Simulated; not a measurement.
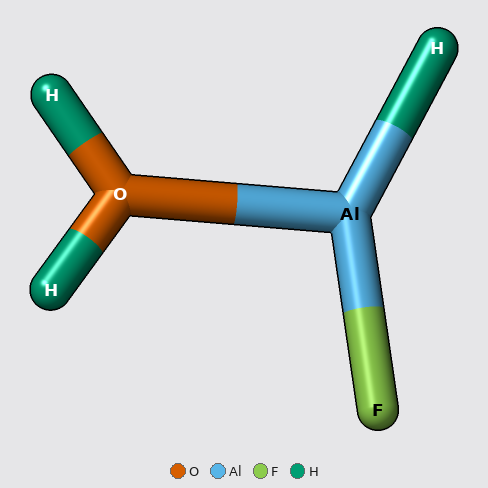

State: charge +1, singlet. The geometry was computed by an optimisation with PBE0-D4/def2-TZVP. No frequency run is at hand to confirm it as a minimum. Level of theory: RKS PBE0-D4/def2-TZVPP.

**What is the HOMO energy (Kohn–Sham orbital)?**

−15.85 eV.

**What is the HOMO–LUMO gap?**

9.56 eV.

Timing: the PBE0-D4/def2-TZVPP run behind this (6 atoms in its input) needed 1.4 s (wall time) on 2 threads of Arm Neoverse V1. The host was shared, and the program was a development build.
